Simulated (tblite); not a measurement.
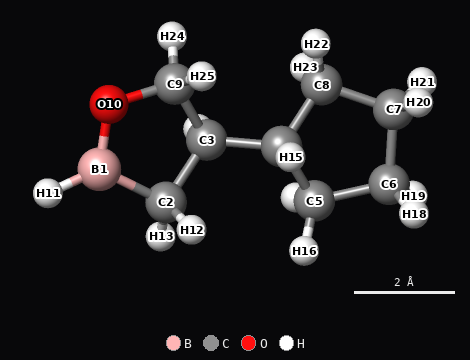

**Figure 1.** The structure (ball-and-stick view, seen at a tilt; atoms are numbered from 1 in the order of the input). Bond lengths as drawn: B–C 1.60 Å, B–H 1.17 Å, B–O 1.33 Å, C–C 1.52 to 1.54 Å, C–H 1.09 to 1.10 Å and C–O 1.42 Å.

**Frequency calculation of C8H15BO**

The run: frequency calculation of C8H15BO. Method and program: GFN2-xTB harmonic vibrations, gas phase (tblite 0.8.0).

It belongs to a series of runs on one base structure; here: H on C replaced by cPent.

**Input file**
```
{"job": {"kind": "ir", "xc": "GFN2-xTB", "basis": "xTB"}, "charge": 0, "multiplicity": 1}
B      3.421973     0.423486     0.120805
C      2.027639     0.996844    -0.402227
C      1.113818    -0.232686    -0.229878
C     -0.313398     0.097634     0.190790
C     -1.078986     0.927167    -0.843809
C     -2.554688     0.756748    -0.462562
C     -2.634922    -0.553330     0.345187
C     -1.215760    -1.129448     0.343853
C      1.860928    -1.095848     0.807808
O      3.229111    -0.725691     0.766814
H      4.498778     0.864513     0.032872
H      1.687255     1.808191     0.245860
H      2.005952     1.378866    -1.420467
H      1.083742    -0.783187    -1.176667
H     -0.290843     0.643547     1.140629
H     -0.775386     1.972647    -0.850670
H     -0.896519     0.513758    -1.837400
H     -2.888100     1.596537     0.147268
H     -3.188277     0.722279    -1.347974
H     -2.951876    -0.346436     1.367787
H     -3.349693    -1.252978    -0.085726
H     -1.001960    -1.700743     1.245972
H     -1.075719    -1.786708    -0.516361
H      1.784302    -2.167092     0.605099
H      1.491692    -0.903926     1.822131
```

The first line tells a small driver script what to run in tblite; the rest is the geometry in Å.

Machine: 1 CPU thread, shared host.

Command:
```bash
OMP_NUM_THREADS=1 python <driver script> task.json out
```

**Output**
```
mode    cm-1     km/mol
  1     -17.9      0.00
  2      75.2      1.70
  3      82.3      0.11
  4     138.1      0.12
  5     146.7      0.85
  6     316.1      0.08
  7     323.0      2.96
  8     359.9      1.31
  9     391.2      0.33
 10     536.5      0.52
 11     618.6      0.28
 12     623.1      0.49
 13     676.1      6.69
 14     705.3     15.29
 15     803.5      6.04
 16     840.5      0.78
 17     848.1     31.73
 18     864.2     44.43
 19     896.6      6.50
 20     944.9      1.59
 21     951.0      0.93
 22     965.4      0.66
 23     982.2      4.84
 24    1002.1      0.62
 25    1013.6      2.10
 26    1022.3      2.04
 27    1070.7     88.94
 28    1086.6     45.90
 29    1103.2      2.34
 30    1118.0      0.07
 31    1136.5      0.08
 32    1143.5      0.15
 33    1172.9      5.17
 34    1188.6      0.80
 35    1202.2      0.37
 36    1215.7      2.54
 37    1222.3      3.98
 38    1228.5     11.79
 39    1248.9     72.31
 40    1269.9     30.12
 41    1275.5      4.35
 42    1301.6      4.67
 43    1310.6      0.79
 44    1318.8     16.79
 45    1319.9     28.22
 46    1322.9      0.95
 47    1339.1     63.28
 48    1367.9      0.65
 49    1474.6      4.22
 50    1479.6      0.56
 51    1484.2      0.01
 52    1496.4      0.05
 53    1497.6      0.17
 54    1515.1      0.30
 55    2673.1    167.21
 56    2910.4     15.85
 57    2922.4      0.81
 58    2928.1     83.08
 59    2958.1     27.78
 60    2965.0     49.55
 61    2970.4      0.11
 62    2977.1     37.72
 63    2983.1      0.73
 64    2999.7    128.94
 65    3002.5      3.98
 66    3009.1     82.84
 67    3012.6     93.13
 68    3014.3     29.61
 69    3021.8     58.24
```

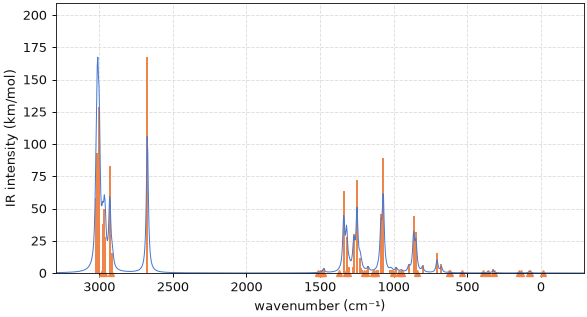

**Figure 2.** Harmonic infrared spectrum, unscaled: sticks (degenerate modes added up, dark ones marked on the axis) with a Lorentzian envelope of 16 cm⁻¹ full width, scaled to the tallest stick; imaginary modes are drawn at negative wavenumbers. 69 modes from 18i to 3022 cm⁻¹, 1 imaginary beyond 8i (18i cm⁻¹): not a clean minimum; so soft a mode can be a shallow saddle, an incomplete relaxation or noise of the force constants. The strongest line is at 2673 cm⁻¹ (167 km/mol).

**Key numbers**

```json
{"quantity": "outcome", "value": "converged"}
{"quantity": "total energy", "value": "−820.2852 eV"}
{"quantity": "zero-point energy", "value": "137.7900 kcal/mol"}
{"quantity": "wall time", "value": "2 s"}
{"quantity": "peak memory", "value": "0.18 GiB"}
```

Hardware: one thread of Arm Neoverse N1. The machine was shared with other jobs.
